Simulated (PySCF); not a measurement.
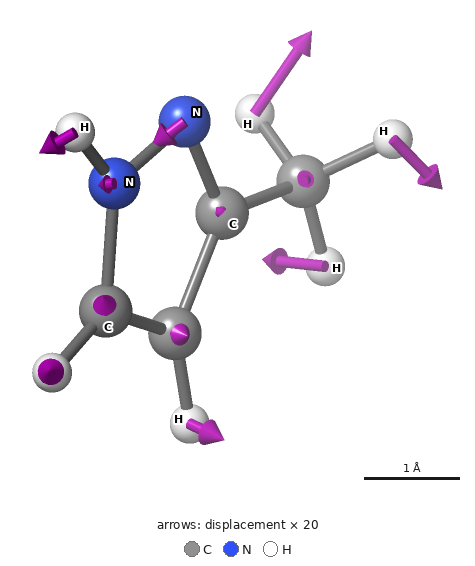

This is a relaxation of C4H6N2. The starting structure is drawn; purple arrows show the displacements, magnified 20 times. The two geometries are superimposed by the best rigid fit.

The picture is a ball-and-stick view, seen from a free direction.

The start comes from MMFF94s.

Theory: PySCF 2.14.0, density-fitted response routines, PBE0-D3(BJ)/def2-SVP geometry optimisation, gas phase. 

What did the optimiser do to the structure, and how much energy did it gain?

Answer. The energy falls by 0.022 eV in 6 geometry steps. The atom that moves furthest after the best rigid fit is an H atom (0.054 Å). Largest moves by element: H 0.054 Å, N 0.023 Å, C 0.015 Å. Among the contacts that change: N–N 1.342 → 1.330 Å, C–N 1.363 → 1.351 Å, C–C 1.482 → 1.492 Å, C–N 1.339 → 1.329 Å.

Run time: the PBE0-D3(BJ)/def2-SVP geometry optimisation behind this (12 atoms in its input) took 32 s on one thread of Arm Neoverse V1, with a peak memory of 0.46 GiB. The host was shared, so the time is rough.
